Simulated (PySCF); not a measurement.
C$_{4}$H$_{13}$PSSi$_{2}$ (SMILES CS[SiH2]P[SiH2]C1CC1)

The calculation's input:

```
{"job": {"kind": "nmr", "xc": "PBE0", "basis": "pcSseg-1"}, "charge": 0, "multiplicity": 1}
C      4.658332    -0.802678    -0.378607
S      2.966933    -0.738297    -1.046470
Si     2.299642     1.048810    -0.084384
P      0.244895     1.486481    -0.783634
Si    -0.890469    -0.228294     0.114978
C     -2.678975     0.336188     0.282904
C     -3.688149    -0.595870     0.891935
C     -3.752421    -0.289934    -0.564502
H      5.205684     0.080551    -0.690337
H      5.122718    -1.693280    -0.787390
H      4.620176    -0.862950     0.703827
H      2.453199     0.830140     1.359306
H      3.190202     2.143974    -0.476788
H      0.013224     2.376943     0.243574
H     -0.379339    -0.626708     1.439169
H     -0.752767    -1.356918    -0.808238
H     -2.827404     1.388056     0.501844
H     -4.443831    -0.180958     1.542570
H     -3.353357    -1.577755     1.189697
H     -3.466772    -1.063129    -1.261123
H     -4.550441     0.342571    -0.924694
```

Command:

```sh
OMP_NUM_THREADS=1 python probes_run.py task.json out
```

Geometry: GFN2-xTB.

Computed with PBE0/pcSseg-1, SCF density, gas phase, non-relativistic in PySCF 2.14.0.

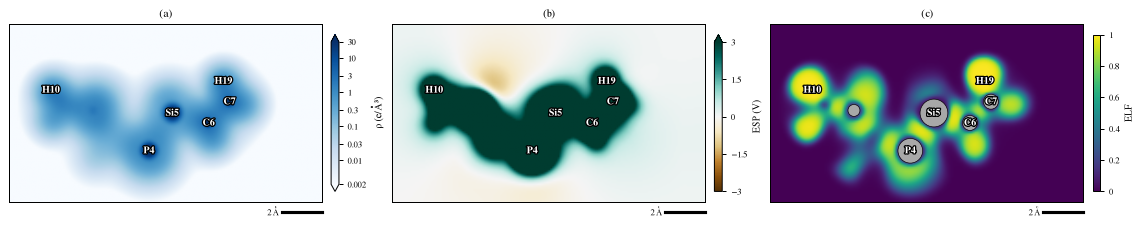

Figure 1. (a) electron density; (b) molecular electrostatic potential; (c) electron localisation function on the plane of atoms P4, Si5 and C6. Grey discs cover the atomic cores in the ELF map.

Q: Read the bonding off the picture.

A: The section cuts through P, Si, C and H sites. C–C (1.50 Å): ρ at the midpoint is about 1.6 e/Å³; the ELF peaks at about 0.85 between the atoms (localised, covalent bonding). C–Si (1.88 Å): ρ is about 0.93 e/Å³ halfway; the ELF peaks at about 0.95 between the atoms (localised, covalent bonding). C–H (1.08 Å): ρ is about 2 e/Å³ halfway; the ELF climbs to about 1 towards the hydrogen, as it does in any bond to H (an ordinary covalent bond to hydrogen). The ELF also peaks beside P4 and S2, away from the bonds: lone-pair regions. In this plane, outside the dense part of the molecule, the potential is most negative (−1.1 V) near S2, which lies off the plane.

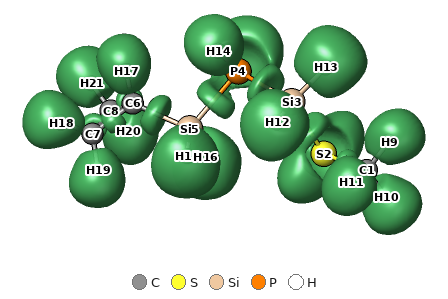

Figure 2. Isosurface of the ELF at 0.8 (green), seen at an oblique angle. Only the valence region is drawn (cores and ρ < 0.01 e/Å³ removed).

Q: Where are the electrons localised?

A: The surface consists of three regions between bonded C–C atoms (shared pairs), one region between bonded C–S atoms (shared pairs), one region between bonded C–Si atoms (shared pairs), 13 regions around hydrogen nuclei, one region on P in which the atom's valence shell and bonds are merged and one region on S in which the atom's valence shell and bonds are merged. Along the contacts the grid gives the following. C–C (1.49 Å): the ELF peaks at about 0.90 between the atoms; localised, covalent bonding. C–S (1.82 Å): the ELF peaks at about 0.90 between the atoms; a covalent bond.

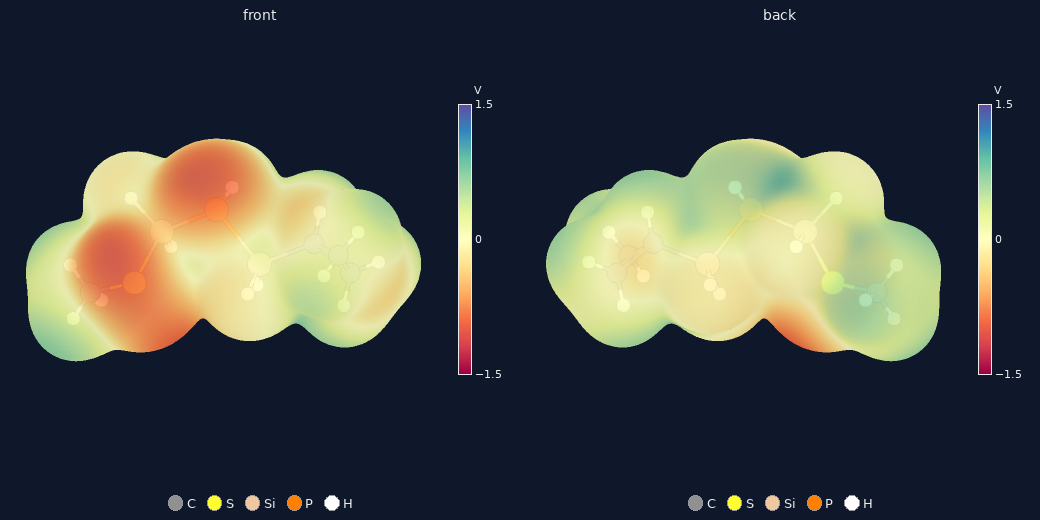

Figure 3. The molecular electrostatic potential painted on the density surface at 0.001 e/bohr³, seen from the front and from behind; red is negative and blue positive.

Q: Describe the electrostatic potential map.

A: The most negative region (about −1.0 V) lies over S2 and P4, the most positive (about +0.8 V) over Si3.

Run time: the PBE0/pcSseg-1 NMR shielding run behind this (21 atoms in its input) took 1.7 min on one thread of Arm Neoverse N1, with a peak memory of 1.1 GiB. The host was shared with other jobs.
